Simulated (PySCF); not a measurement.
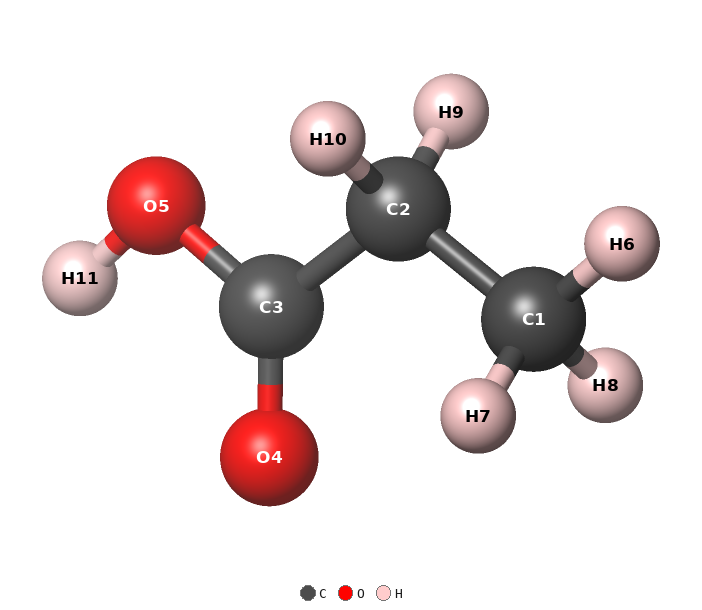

The computed structure is the end point of a PBE0-D3(BJ)/def2-SVP optimisation. No frequency run is at hand to confirm it as a minimum. Method: TDDFT CAM-B3LYP/def2-SVPD, vertical, gas phase, core orbitals frozen in the response (PySCF 2.14.0), and the same with a continuum solvent (IEF-PCM, Bondi radii x 1.2, gas-phase geometry).

How do dipole (D), HOMO–LUMO gap (eV), lowest singlet (eV) change in chloroform (ε = 4.7), tetrahydrofuran (ε = 7.4)?

```csv
medium,dipole (D),HOMO–LUMO gap (eV),lowest singlet (eV)
gas phase,1.70,10.79,5.97
chloroform,2.11,11.02,6.07
tetrahydrofuran,2.18,11.05,6.09
```

Cost: 3 timed runs behind this (TDDFT CAM-B3LYP/def2-SVPD; inputs of 11 atoms) took 36 to 44 s of wall time each, on one thread (processor not recorded).
